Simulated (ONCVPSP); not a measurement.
# Molybdenum: generating and testing an ONCV potential

Task: generate the file, and judge it by its errors in other configurations, its logarithmic derivatives, its ghosts and its cutoff.

Program: ONCVPSP 4.0.1.1 (patched build). Reference atom: PBE, scalar-relativistic, spherical and spin-unpolarised. All values are calculated.

## Step 1: The design

Typed settings, in words:

```
element                 : molybdenum (Mo, Z = 42)
type                    : optimised norm-conserving Vanderbilt (ONCV)
frozen core             : [Ar] 3d10 4s2
valence charge          : 12
reference configuration : 4p6 4d5 5s1
partial waves           : 5s: rc 3.10 bohr, ncon 3, nbas 7, qcut 2.4 1/bohr, 2 projectors, debl 1 Ha; 4p: rc 1.65 bohr, ncon 4, nbas 8, qcut 9.7 1/bohr, 2 projectors, debl 3.9 Ha; 4d: rc 2.05 bohr, ncon 5, nbas 10, qcut 9.3 1/bohr, 2 projectors, debl 3 Ha
local potential         : polynomial inside 1.30 bohr (lpopt 5, dvloc0 4 Ha)
core correction         : Teter function, fcfact 4.5, rcfact 1.6
```

An earlier all-electron run gives the scale for the radii.

All-electron outer shells of the reference configuration (PBE, scalar-relativistic, ld1.x):

| shell | level (eV) | outermost node (bohr) | outermost maximum (bohr) |
| --- | --- | --- | --- |
| 4s | -64.35 | 0.51 | 0.99 |
| 4p | -38.49 | 0.52 | 1.08 |
| 5s | -4.09 | 1.34 | 2.93 |
| 4d | -3.75 | 0.53 | 1.38 |
| 5p | -1.04 | 1.54 | 4.11 |

## Step 2: Generation

Mo.dat

```
# ATOM AND REFERENCE CONFIGURATION
# atsym  z   nc   nv     iexc    psfile
  Mo 42.00    7    3        4      upf
#
#   n    l    f
    1    0    2.00
    2    0    2.00
    2    1    6.00
    3    0    2.00
    3    1    6.00
    3    2   10.00
    4    0    2.00
    4    1    6.00
    4    2    5.00
    5    0    1.00
#
# PSEUDOPOTENTIAL AND OPTIMIZATION
# lmax
    2
#
#   l,   rc,      ep,       ncon, nbas, qcut
    0    3.10    0.00    3    7    2.40
    1    1.65    0.00    4    8    9.70
    2    2.05    0.00    5   10    9.30
#
# LOCAL POTENTIAL
# lloc, lpopt,  rc(5),   dvloc0
    4    5    1.30    4.00
#
# VANDERBILT-KLEINMAN-BYLANDER PROJECTORs
# l, nproj, debl
    0    2    1.00
    1    2    3.90
    2    2    3.00
#
# MODEL CORE CHARGE
# icmod, fcfact, rcfact
    3    4.50    1.60
#
# LOG DERIVATIVE ANALYSIS
# epsh1, epsh2, depsh
   -3.00    5.00    0.02
#
# OUTPUT GRID
# rlmax, drl
    6.00    0.01
#
# TEST CONFIGURATIONS
# ncnf
    4
# nvcnf
#   n    l    f
    3
    4    1    6.00
    4    2    5.00
    5    0    0.00
#
    3
    4    1    6.00
    4    2    4.00
    5    0    0.00
#
    3
    4    1    6.00
    4    2    3.00
    5    0    0.00
#
    3
    4    1    6.00
    4    2    5.00
    5    0    0.50
#
```

On the command line:

```bash
oncvpsp.x < Mo.dat > Mo.out
```

What the program wrote to Mo.out (without the consistency checks and plot data):

```text
ONCVPSP  (Optimized Norm-Conservinng Vanderbilt PSeudopotential)
scalar-relativistic version 4.0.1.1, modified

#   n    l    f        energy (Ha)
    1    0    2.00    -7.2847040E+02
    2    0    2.00    -1.0288456E+02
    2    1    6.00    -9.1975058E+01
    3    0    2.00    -1.7512271E+01
    3    1    6.00    -1.3936975E+01
    3    2   10.00    -8.1208295E+00
    4    0    2.00    -2.3647141E+00
    4    1    6.00    -1.4143201E+00
    4    2    5.00    -1.3792070E-01
    5    0    1.00    -1.5018184E-01

Reference configufation results
  iterations    29
  all-electron total energy (Ha)   -4.04861934D+03

Begin loop to  construct optimized pseudo wave functions
and semi-local pseudopoentials for all angular momenta

   Wellstate for l =  0  n =  7
     eigenvalue =   0.8498
     asymptotic potential =   1.3498
     half-point radius =  6.9057

Calculating optimized projector #   1

 for l=   0

    Fraction of norm inside rc  0.406621
    Optimizing pswf for qcut=   2.40 a_B^-1,  ecut=   2.88 Ha
    Residual kinetic energy error=  1.70D-04 Ha

    Energy error per electron        Cutoff
         Ha          eV             Ha
         0.01000     0.27211        1.29
         0.00100     0.02721        2.29
         0.00010     0.00272        3.67
         0.00001     0.00027       14.26

Calculating optimized projector #   2

 for l=   0

    Fraction of norm inside rc  0.148624
    Optimizing pswf for qcut=   2.40 a_B^-1,  ecut=   2.88 Ha
    Residual kinetic energy error=  1.67D-03 Ha

    Energy error per electron        Cutoff
         Ha          eV             Ha
         0.01000     0.27211        2.36
         0.00100     0.02721        3.06
         0.00010     0.00272        8.68
         0.00001     0.00027       16.61

   Wellstate for l =  1  n =  6
     eigenvalue =   2.4857
     asymptotic potential =   2.9857
     half-point radius =  3.0599

Calculating optimized projector #   1

 for l=   1

    Fraction of norm inside rc  0.835569
    Optimizing pswf for qcut=   9.70 a_B^-1,  ecut=  47.03 Ha
    Residual kinetic energy error=  2.17D-08 Ha

    Energy error per electron        Cutoff
         Ha          eV             Ha
         0.01000     0.27211       14.56
         0.00100     0.02721       25.37
         0.00010     0.00272       31.74
         0.00001     0.00027       36.48

Calculating optimized projector #   2

 for l=   1

    Fraction of norm inside rc  0.109042
    Optimizing pswf for qcut=   9.70 a_B^-1,  ecut=  47.03 Ha
    Residual kinetic energy error=  1.34D-07 Ha

    Energy error per electron        Cutoff
         Ha          eV             Ha
         0.01000     0.27211       11.47
         0.00100     0.02721       27.54
         0.00010     0.00272       34.29
         0.00001     0.00027       39.45

   Wellstate for l =  2  n =  6
     eigenvalue =   2.8621
     asymptotic potential =   3.3621
     half-point radius =  3.3579

Calculating optimized projector #   1

 for l=   2

    Fraction of norm inside rc  0.619878
    Optimizing pswf for qcut=   9.31 a_B^-1,  ecut=  43.30 Ha
    Residual kinetic energy error=  2.79D-09 Ha

    Energy error per electron        Cutoff
         Ha          eV             Ha
         0.01000     0.27211       14.36
         0.00100     0.02721       19.41
         0.00010     0.00272       23.91
         0.00001     0.00027       27.69

Calculating optimized projector #   2

 for l=   2

    Fraction of norm inside rc  0.211302
    Optimizing pswf for qcut=   9.31 a_B^-1,  ecut=  43.30 Ha
    Residual kinetic energy error=  1.21D-08 Ha

    Energy error per electron        Cutoff
         Ha          eV             Ha
         0.01000     0.27211       17.92
         0.00100     0.02721       23.49
         0.00010     0.00272       29.36
         0.00001     0.00027       34.22

Construct Vanderbilt / Kleinmman-Bylander projectors

B matrix Hermiticity error, ll=   0
   1   2   -3.1934E-05

  Orthonormal projector coefficients  4.1815E+00  3.9503E-01

B matrix Hermiticity error, ll=   1
   1   2   -4.6013E-04

  Orthonormal projector coefficients  4.6616E+00 -2.4865E-01

B matrix Hermiticity error, ll=   2
   1   2   -2.1439E-04

  Orthonormal projector coefficients  1.2256E+00 -9.2825E-01

Model core correction analysis
  based on d2Exc/dn_idn_j

d2excae - all-electron derivatives

   -2.833954D-02   -1.654481D-02   -2.282650D-03
   -1.654491D-02   -1.787480D-02   -1.123447D-02
   -2.282057D-03   -1.123160D-02   -2.759604D-02

d2excps - pseudofunction derivatives with no core correction

   -3.604385D-02   -1.958688D-02   -2.412860D-03
   -1.958729D-02   -1.946906D-02   -1.180210D-02
   -2.412259D-03   -1.179908D-02   -2.751118D-02

rms 2nd derivative error    3.001734E-03

rmatch, rhocmatch    0.8237    8.7147

Teter function model core charge with specified parameters

d2excps - pseudofunction derivatives with core correction

   -2.616079D-02   -1.630546D-02   -2.330017D-03
   -1.630550D-02   -1.824475D-02   -1.175835D-02
   -2.329416D-03   -1.175531D-02   -2.749856D-02

rms 2nd derivative error    7.860700E-04

Pseudoatom total energy  -47.044268

Diagnostic tests using Vanderbilt-Kleinman-Bylander pseudopotentials
  1 or more projectors used as specified by nproj input data

   l    rcore       rmatch      e in        delta e   norm test  slope test

   0   3.1082112   3.2025832  -0.1501818   0.0000132   1.0000396   1.0005150
   0   3.1082112   3.2025832   0.8498182  -0.0000060   1.0001138   1.0001138

   1   1.6585270   1.7088834  -1.4143201  -0.0000090   1.0001424   1.0001511
   1   1.6585270   1.7088834   2.4856799   0.0000441   1.0001586   1.0001586

   2   2.0570737   2.1195309  -0.1379207   0.0000090   1.0000651   1.0001119
   2   2.0570737   2.1195309   2.8620793   0.0000891   1.0000467   1.0000467

 Testing for bound ghosts
   n   l    E NL Schr. Eq   E Basis Diag.   E Cutoff

       0                       -1.436204     19.34  WARNING - GHOST(-)
   1   0       -0.150169       -0.148979     19.34

   2   1       -1.414329       -1.414301    110.30

   3   2       -0.137912       -0.134952    130.93

 Testing for highly-localized positive-energy ghosts
       l    <radius>/rc     E Basis Diag.   E Cutoff

Test configuration 0

   n   l     f        eae           eps        diff
   1   0  2.0000 -728.47039780
   2   0  2.0000 -102.88456092
   2   1  6.0000  -91.97505839
   3   0  2.0000  -17.51227143
   3   1  6.0000  -13.93697492
   3   2 10.0000   -8.12082945
   4   0  2.0000   -2.36471407
   4   1  6.0000   -1.41432009   -1.41432909   -9.00D-06
   4   2  5.0000   -0.13792070   -0.13791171    8.99D-06
   5   0  1.0000   -0.15018184   -0.15016866    1.32D-05

    Total energies and differences
      AE_ref= -4.04861934D+03  AE_tst= -4.04861934D+03  dif=  0.00D+00
      PS_ref= -4.70442681D+01  PS_tst= -4.70442681D+01  dif= -2.84D-14
      PSP excitation error=  2.84D-14

Test configuration 1

   n   l     f        eae           eps        diff
   1   0  2.0000 -728.71926635
   2   0  2.0000 -103.12951684
   2   1  6.0000  -92.22026278
   3   0  2.0000  -17.75824307
   3   1  6.0000  -14.18292710
   3   2 10.0000   -8.36647840
   4   0  2.0000   -2.61340332
   4   1  6.0000   -1.66434364   -1.66252996    1.81D-03
   4   2  5.0000   -0.38270971   -0.38244736    2.62D-04

    Total energies and differences
      AE_ref= -4.04861934D+03  AE_tst= -4.04836612D+03  dif=  2.53D-01
      PS_ref= -4.70442681D+01  PS_tst= -4.67906875D+01  dif=  2.54D-01
      PSP excitation error= -3.64D-04

Test configuration 2

   n   l     f        eae           eps        diff
   1   0  2.0000 -729.15509199
   2   0  2.0000 -103.56975447
   2   1  6.0000  -92.66017218
   3   0  2.0000  -18.19629598
   3   1  6.0000  -14.62097519
   3   2 10.0000   -8.80496008
   4   0  2.0000   -3.04115194
   4   1  6.0000   -2.08554804   -2.08388660    1.66D-03
   4   2  4.0000   -0.76537044   -0.76473462    6.36D-04

    Total energies and differences
      AE_ref= -4.04861934D+03  AE_tst= -4.04779792D+03  dif=  8.21D-01
      PS_ref= -4.70442681D+01  PS_tst= -4.62229620D+01  dif=  8.21D-01
      PSP excitation error=  1.12D-04

Test configuration 3

   n   l     f        eae           eps        diff
   1   0  2.0000 -729.67518224
   2   0  2.0000 -104.09668637
   2   1  6.0000  -93.18668284
   3   0  2.0000  -18.71737570
   3   1  6.0000  -15.14202315
   3   2 10.0000   -9.32684735
   4   0  2.0000   -3.53901479
   4   1  6.0000   -2.57322110   -2.57265804    5.63D-04
   4   2  3.0000   -1.20928239   -1.20876347    5.19D-04

    Total energies and differences
      AE_ref= -4.04861934D+03  AE_tst= -4.04681509D+03  dif=  1.80D+00
      PS_ref= -4.70442681D+01  PS_tst= -4.52407409D+01  dif=  1.80D+00
      PSP excitation error=  7.19D-04

Test configuration 4

   n   l     f        eae           eps        diff
   1   0  2.0000 -728.58846405
   2   0  2.0000 -103.00082049
   2   1  6.0000  -92.09143347
   3   0  2.0000  -17.62903498
   3   1  6.0000  -14.05373026
   3   2 10.0000   -8.23744190
   4   0  2.0000   -2.48292620
   4   1  6.0000   -1.53327375   -1.53243349    8.40D-04
   4   2  5.0000   -0.25501703   -0.25487478    1.42D-04
   5   0  0.5000   -0.25206680   -0.25235113   -2.84D-04

    Total energies and differences
      AE_ref= -4.04861934D+03  AE_tst= -4.04851913D+03  dif=  1.00D-01
      PS_ref= -4.70442681D+01  PS_tst= -4.69439722D+01  dif=  1.00D-01
      PSP excitation error= -8.42D-05
```

It took 4 s on 1 thread of Neoverse-V2, shared host.

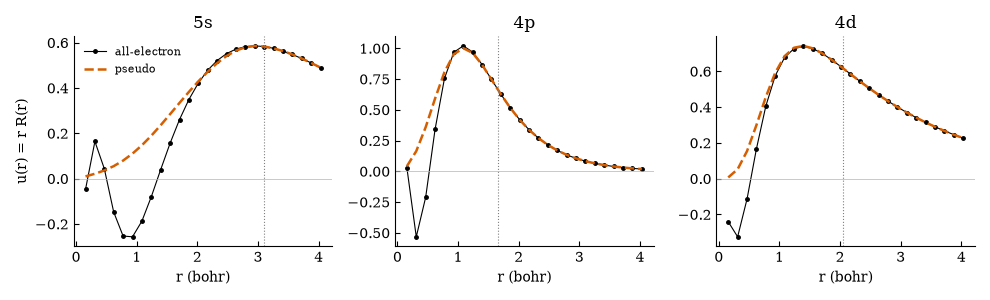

All-electron and pseudo partial waves (5s, 4p, 4d), with the matching radii dotted. The curves join 26 sampled radii, too few to resolve the innermost nodes.

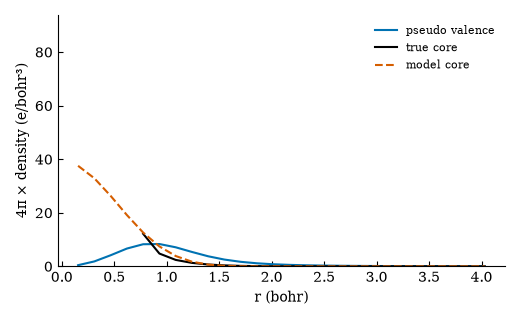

Valence density, true core and model core. The true core is left out near the nucleus, where the program caps it.

## Step 3: Transferability, from the output's test configurations

The tests as a table, with energies relative to 4p6 4d5 5s1.

| valence configuration | charge | ΔE all-electron (eV) | error AE − PS (meV) |
| --- | --- | --- | --- |
| 4p6 4d5 5s0 | +1 | 6.890 | -9.9 |
| 4p6 4d4 5s0 | +2 | 22.352 | +3.0 |
| 4p6 4d3 5s0 | +3 | 49.096 | +20 |
| 4p6 4d5 5s0.5 | +0.5 | 2.727 | -2.3 |

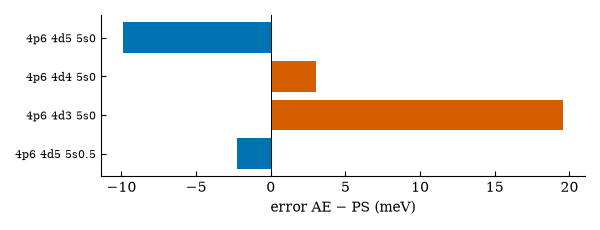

Error of the potential in each test configuration.

## Step 4: Does it scatter like the atom?

Taken from the files of the generation run. The phase is arctan(r·R′/R) of the radial function R, unwrapped, with energies in Ha. A pole is an energy at which the radial function vanishes at the test radius. The pseudo phase is shifted by a multiple of π to meet the all-electron one at the reference energy. Levels narrower than the energy grid can be missing from the poles. The last column is the largest difference on the grid between −0.5 and +0.5 Ha.

```tsv
channel	radius (bohr)	reference (Ha)	poles AE	poles PS	window around the reference with phases within 0.05 rad (Ha)	largest difference near zero (rad)
s	3.15	-0.15	-2.36, 0.56, 3.60	-1.42, 0.56, 2.92	-1.4 to 1.6	0.000
p	1.68	-1.41	-0.53	-0.53	the whole range	0.000
d	2.08	-0.14	0.54	0.54	the whole range	0.000
```

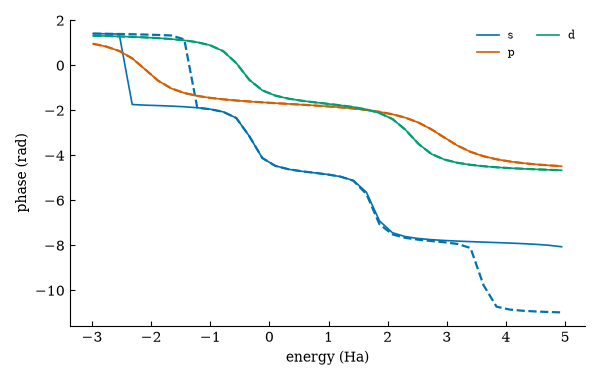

Phases by channel: all-electron solid, pseudo dashed.

## Step 5: Convergence and ghost test

From the same output: the cutoffs (Ha) at which the residual kinetic energy of the hardest occupied pseudo-wave falls to 1 and 0.1 mHa per electron are 25 Ha and 32 Ha.

The program's own ghost test: GHOST(-) flagged for s at -39.1 eV; no localised positive-energy state flagged.

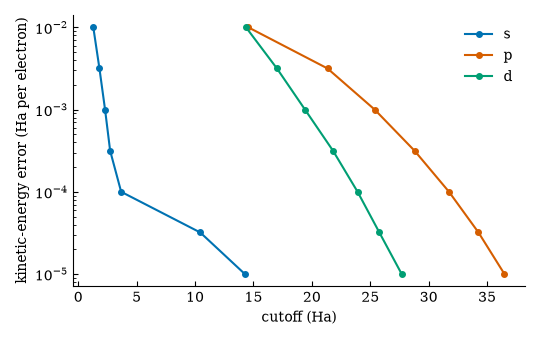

Convergence profile of the first projector's wave in each channel.

## Step 6: Results

```
                                                quantity                     value
  cutoffs for 1 and 0.1 mHa per electron, occupied waves           25 Ha and 32 Ha
                                            bound ghosts            s at -39.08 eV
                                          GHOST(+) flags        none at low energy
                            largest test error (AE − PS)  +20 meV, for 4p6 4d3 5s0
largest phase difference near zero energy, channels read                 0.000 rad
 rms error of d²Exc/dn², without and with the model core         3.00 and 0.79 mHa
```

A bound ghost (s) makes it unfit for use: electrons can fall into a state that the atom doesn't have. The worst unpolarised test, 4p6 4d3 5s0, is off by 20 meV on 49.1 eV; by total energies transferability rates as good. Atomic tests can pass in spite of a ghost, since they solve only for the levels asked. The potential is of middling hardness: the looser tolerance needs 25 Ha. At the looser tolerance the 4p wave is the slowest; 4d needs 19 Ha. Near zero energy the phases of the channels with partial waves agree within 0.001 rad.
